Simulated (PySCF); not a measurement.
## Single-point calculation of WH₇O₂ (charge −1)

The run: single-point calculation of WH₇O₂, charge −1, multiplicity 3. Method and program: UKS PBE, W def2-SVP with ECP60, H def2-SVP, O def2-SVP; non-relativistic Hamiltonian with a scalar-relativistic core potential; density fitting (PySCF 2.14.0).

Some settings of this run were made unusual or wrong on purpose.

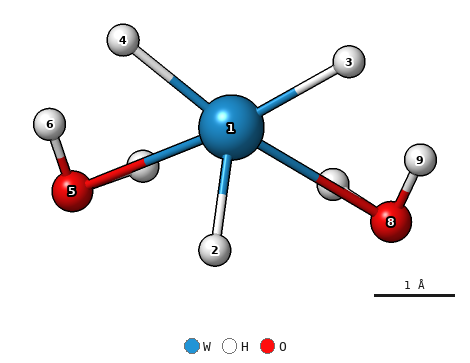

Figure 1. The structure as given in the input (ball-and-stick view, seen at a tilt; atoms are numbered from 1 in the order of the input). Sticks mark near contacts. Bond lengths as drawn: H–O 0.99 to 1.04 Å, H–W 1.73 to 1.78 Å and O–W 2.56 Å.

**The input**
```python
mol = gto.M(atom='''
W      0.06606     0.06606     0.04244
H     -0.36013    -0.36013     1.66614
H      1.77700    -0.25051    -0.32415
H     -0.25051     1.77700    -0.32415
O     -2.46695     0.39406    -0.15556
H     -2.06405     1.26463    -0.38786
H     -1.93180    -0.22590    -0.79520
O      0.39406    -2.46695    -0.15556
H      1.26463    -2.06405    -0.38786
H     -0.22590    -1.93180    -0.79520''',
    basis={'W': 'def2-SVP', 'H': 'def2-SVP', 'O': 'def2-SVP'},
    ecp={'W': 'def2-SVP'},
    charge=-1, spin=2)
mf = dft.UKS(mol, xc='PBE')
mf.grids.atom_grid = (15, 26)  # f atoms: at least (60, 302), unpruned
mf = mf.density_fit()  # W def2-universal-JKFIT, H def2-universal-JKFIT, O def2-universal-JKFIT
mf.conv_tol = 1e-08; mf.max_cycle = 55
mf.kernel(dm0)
```

The script is an equivalent of the set-up of the self-consistent field. The run itself was carried out by a driver, which started from the orbitals of the step before it where there was one and computed the further properties.

Run as:
```bash
OMP_NUM_THREADS=2 python <driver script>
```

**Log**
```
init E= -230.654885259884
cycle= 1 E= -202.671581733107  delta_E=   28  |g|=  4.5  |ddm|= 7.96
cycle= 2 E= -147.500158600586  delta_E= 55.2  |g|= 6.62  |ddm|= 13.5
cycle= 3 E= -218.737947765887  delta_E= -71.2  |g|= 2.26  |ddm|= 10.7
  HOMO = 0.187310914192  LUMO = 0.18923883855  gap/eV = 0.05246
cycle= 4 E= -217.791326698102  delta_E= 0.947  |g|= 1.95  |ddm|= 9.97
  HOMO = -0.168606369375  LUMO = -0.151223749943  gap/eV = 0.47301
cycle= 5 E= -220.920801399955  delta_E= -3.13  |g|= 0.857  |ddm|= 9.67
  HOMO = -0.00432169058227  LUMO = 0.0258968001911  gap/eV = 0.82229
cycle= 6 E= -221.406356661746  delta_E= -0.486  |g|= 0.173  |ddm|= 1.13
  HOMO = 0.039190799748  LUMO = 0.0817481346402  gap/eV = 1.15804
cycle= 7 E= -221.414615597773  delta_E= -0.00826  |g|= 0.161  |ddm|= 0.503
  HOMO = 0.0474309288503  LUMO = 0.0932292427833  gap/eV = 1.24624
cycle= 8 E= -221.430377004976  delta_E= -0.0158  |g|= 0.045  |ddm|= 0.252
  HOMO = 0.0433628922651  LUMO = 0.0906896089158  gap/eV = 1.28783
cycle= 9 E= -221.431442955358  delta_E= -0.00107  |g|= 0.0165  |ddm|= 0.0829
  HOMO = 0.0438466292626  LUMO = 0.0900227440126  gap/eV = 1.25652
cycle= 10 E= -221.431591960205  delta_E= -0.000149  |g|= 0.00785  |ddm|= 0.0428
  HOMO = 0.0438690050319  LUMO = 0.0907449875371  gap/eV = 1.27556
cycle= 11 E= -221.431657454194  delta_E= -6.55e-05  |g|= 0.00181  |ddm|= 0.025
  HOMO = 0.0439054510872  LUMO = 0.090864841954  gap/eV = 1.27783
cycle= 12 E= -221.43166801797  delta_E= -1.06e-05  |g|= 0.000817  |ddm|= 0.0149
  HOMO = 0.0438497569536  LUMO = 0.0908496138969  gap/eV = 1.27893
cycle= 13 E= -221.431669911565  delta_E= -1.89e-06  |g|= 0.000157  |ddm|= 0.00804
  HOMO = 0.0438476580106  LUMO = 0.0908559614655  gap/eV = 1.27916
cycle= 14 E= -221.431669941113  delta_E= -2.95e-08  |g|= 0.000116  |ddm|= 0.000886
  HOMO = 0.0438489708523  LUMO = 0.0908516001529  gap/eV = 1.27901
cycle= 15 E= -221.431669952316  delta_E= -1.12e-08  |g|= 2.57e-05  |ddm|= 0.000433
  HOMO = 0.0438489559235  LUMO = 0.0908517705448  gap/eV = 1.27901
cycle= 16 E= -221.431669952706  delta_E= -3.9e-10  |g|= 4.15e-06  |ddm|= 4.86e-05
  HOMO = 0.0438490224074  LUMO = 0.0908517229512  gap/eV = 1.27901
```

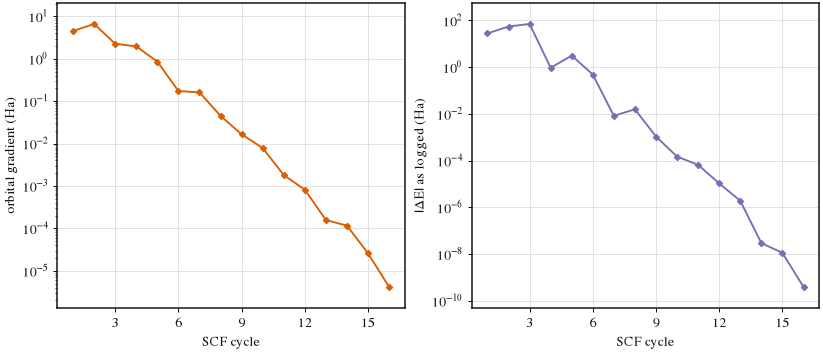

Figure 2. Convergence of the self-consistent field: orbital gradient and size of the energy change against the SCF cycle. The residual falls almost steadily, with no more than small rises.

```
Extra cycle  E= -221.43166995268  delta_E= 2.63e-11  |g|= 7.03e-06  |ddm|= 1.66e-05
converged SCF energy = -221.43166995268  <S^2> = 2.0516814  2S+1 = 3.0342587
```

**What the run reported**

| quantity | value |
| --- | --- |
| outcome | converged |
| total energy | −221.431670 hartree |
| ⟨S²⟩ | 2.052 |
| largest force (length of the vector) | 2.478 eV/Å |
| hardware | 2 threads of Arm Neoverse V2, 24 GiB of memory available, shared host |
| wall time | 2.8 s (CPU time 5.6 s) |
| peak memory | 2.2 GiB |

Some settings of this run were drawn to be unusual or wrong (changed: grid = [15, 26]). It converged; results that depend on the unusual settings are not reference values. The highest filled orbital lies above zero: either the extra electron isn't bound at this level, or the self-interaction error of the functional lifts the level.
